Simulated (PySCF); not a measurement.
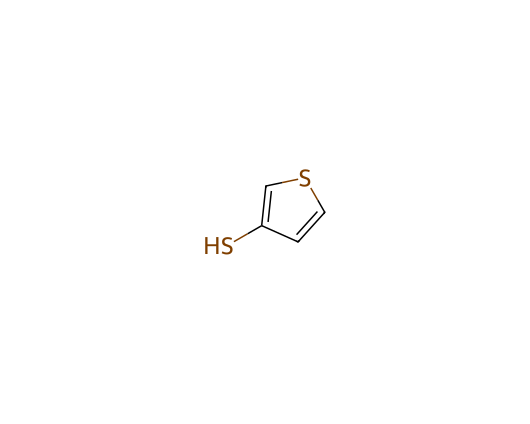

Figure made from data computed with PySCF.

A structural formula.

Write the SMILES.

Sc1ccsc1

What is the molecular formula?

C4H4S2.

An optimisation with PBE0-D3(BJ)/def2-SVP gave a structure of which point group?

C1.

The PBE0-D3(BJ)/def2-SVP geometry optimisation behind this (10 atoms in its input) took 83 s on one thread (processor not recorded).
